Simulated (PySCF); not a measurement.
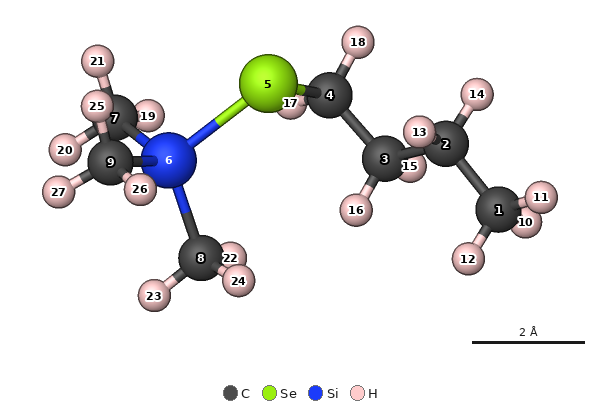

The structure (ball-and-stick view, seen at a tilt; atoms are numbered from 1 in the order of the input).

# C7H18SeSi: NMR shielding calculation

C7H18SeSi (Me3Si(SeBu)), SMILES CCCC[Se][Si](C)(C)C, computed with GIAO PBE0/6-31G* NMR shielding, non-relativistic, gas phase (PySCF 2.14.0).

The geometry comes from this level: GFN2-xTB. Figures and captions count atoms from 1; the log counts them from 0 in places.

### What the program printed
```
coarse grid: 94504 points
cycle   1  E = -2967.5253881518  dE = -4.462e-01  |g| = 6.014e-01  |ddm| = 4.373e+00
cycle   2  E = -2967.5239675600  dE =  1.421e-03  |g| = 6.074e-01  |ddm| = 1.202e+00
cycle   3  E = -2967.6228144952  dE = -9.885e-02  |g| = 4.114e-02  |ddm| = 5.884e-01
cycle   4  E = -2967.6232180805  dE = -4.036e-04  |g| = 1.612e-02  |ddm| = 8.799e-02
cycle   5  E = -2967.6232945948  dE = -7.651e-05  |g| = 7.298e-03  |ddm| = 3.278e-02
cycle   6  E = -2967.6233029163  dE = -8.321e-06  |g| = 1.240e-03  |ddm| = 7.317e-03
final grid: 200152 points
cycle   7  E = -2967.6232934195  dE =  2.498e-07  |g| = 1.742e-03  |ddm| = 4.076e-03
cycle   8  E = -2967.6232924420  dE =  9.775e-07  |g| = 2.565e-03  |ddm| = 4.364e-03
cycle   9  E = -2967.6232942415  dE = -1.800e-06  |g| = 1.078e-04  |ddm| = 2.659e-03
cycle  10  E = -2967.6232942448  dE = -3.233e-09  |g| = 1.391e-05  |ddm| = 1.609e-04
cycle  11  E = -2967.6232942448  dE = -3.729e-11  |g| = 3.489e-06  |ddm| = 1.855e-05
```

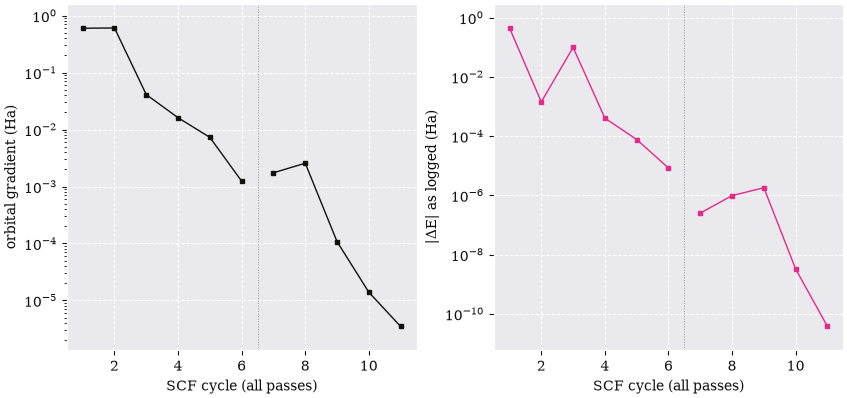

Convergence of the self-consistent field: orbital gradient and size of the energy change against the SCF cycle. The dotted line marks the change from a coarse to the final integration grid. The first 6 cycles use a coarse grid, the final grid takes over at cycle 7, and the field converges after 11 cycles in all.

```
converged SCF energy = -2967.6232942448

GIAO shielding tensors (ppm)
atom      isotropic    diamagn.    paramagn.     s11        s22        s33       span
  0 C      180.373     246.010     -65.637    169.988    174.988    196.144     26.156
  1 C      172.598     245.673     -73.075    158.492    175.281    184.022     25.529
  2 C      159.775     247.654     -87.879    150.695    152.703    175.928     25.233
  3 C      166.671     248.493     -81.822    145.793    171.630    182.590     36.797
  4 Se    2016.659    3002.813    -986.153   1708.333   1934.689   2406.956    698.623
  5 Si     384.612     880.681    -496.069    353.175    388.662    411.998     58.823
  6 C      193.424     251.655     -58.232    181.829    196.098    202.344     20.516
  7 C      191.983     254.155     -62.172    183.070    193.784    199.096     16.026
  8 C      195.513     251.399     -55.886    190.125    193.185    203.230     13.105
  9 H       31.437      29.349       2.087     27.176     29.479     37.655     10.480
 10 H       31.163      28.576       2.587     26.445     28.445     38.597     12.152
 11 H       31.500      29.717       1.784     26.790     31.060     36.651      9.861
 12 H       29.938      31.332      -1.394     23.629     31.023     35.161     11.532
 13 H       31.150      31.866      -0.716     25.652     31.104     36.695     11.042
 14 H       30.503      33.040      -2.537     25.307     29.778     36.423     11.116
 15 H       30.886      34.222      -3.336     24.685     32.599     35.374     10.689
 16 H       29.592      33.570      -3.978     22.535     30.714     35.528     12.992
 17 H       30.039      32.316      -2.278     23.357     28.939     37.820     14.463
 18 H       31.960      31.892       0.068     27.134     31.534     37.211     10.077
 19 H       32.308      29.576       2.733     27.677     29.402     39.846     12.169
 20 H       32.172      30.016       2.157     27.791     29.923     38.804     11.013
 21 H       31.983      33.712      -1.730     27.991     31.143     36.814      8.823
 22 H       32.207      31.176       1.032     27.417     29.431     39.774     12.357
 23 H       32.113      33.075      -0.963     27.978     30.605     37.755      9.777
 24 H       32.138      29.755       2.382     27.168     30.616     38.629     11.460
 25 H       32.126      30.907       1.219     27.271     30.655     38.450     11.179
 26 H       32.363      29.068       3.295     27.591     29.412     40.087     12.496
```

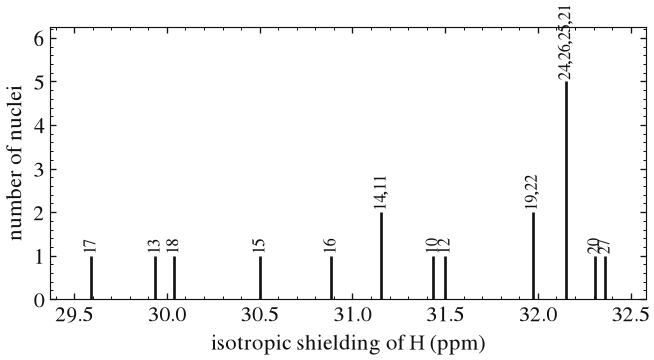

Isotropic shieldings of the hydrogen nuclei in this fixed geometry, labelled by atom number; shielding grows to the right, so chemical shift grows to the left. The least shielded is H17 (29.6 ppm), the most shielded H27 (32.4 ppm).

This output came from the following input.

### Input file
```
{"job": {"xc": "PBE0", "basis": "6-31G*", "kind": "nmr", "pop": false}, "charge": 0, "multiplicity": 1}
C      3.957889     0.235140    -0.503975
C      2.937900     0.185261     0.625180
C      1.703947     1.027792     0.320388
C      0.646467     0.909075     1.402939
Se    -0.173718    -0.891428     1.511305
Si    -1.957547    -0.613985     0.042256
C     -3.194195     0.636207     0.789118
C     -1.363462     0.007204    -1.664615
C     -2.719805    -2.352164    -0.091146
H      4.290313     1.257347    -0.675223
H      4.826491    -0.371651    -0.259565
H      3.524621    -0.143145    -1.427580
H      2.622429    -0.849243     0.787008
H      3.396825     0.540023     1.550940
H      1.991485     2.080421     0.234892
H      1.284822     0.718181    -0.639218
H     -0.171718     1.611713     1.244096
H      1.079447     1.088442     2.387784
H     -2.755103     1.625580     0.881582
H     -4.079539     0.727092     0.168005
H     -3.510652     0.322949     1.779636
H     -1.007515     1.032194    -1.613881
H     -2.175650    -0.022994    -2.384006
H     -0.557039    -0.609803    -2.050060
H     -2.950931    -2.745253     0.894101
H     -2.030216    -3.042694    -0.566475
H     -3.635442    -2.335838    -0.672510
```

The first line tells a small driver script what to run in PySCF; the rest is the geometry in Å.

Command:
```bash
OMP_NUM_THREADS=1 python <driver script> task.json out
```

### Summary

| quantity | value |
| --- | --- |
| outcome | converged |
| total energy | −2967.623294 hartree |
| HOMO | −5.97 eV |
| LUMO | 0.76 eV |
| dipole moment | 2.05 D |
| isotropic shielding, C | 159.8 to 195.5 ppm |
| isotropic shielding, Se | 2016.7 ppm |
| isotropic shielding, Si | 384.6 ppm |
| isotropic shielding, H | 29.6 to 32.4 ppm |
| hardware | 1 CPU thread, shared host |
| wall time | 41 s |
| peak memory | 1.1 GiB |

### Notes

Spin–orbit coupling is left out, which matters for the heavy atoms.

Hardware: one thread of Arm Neoverse V1. The machine was shared with other jobs.
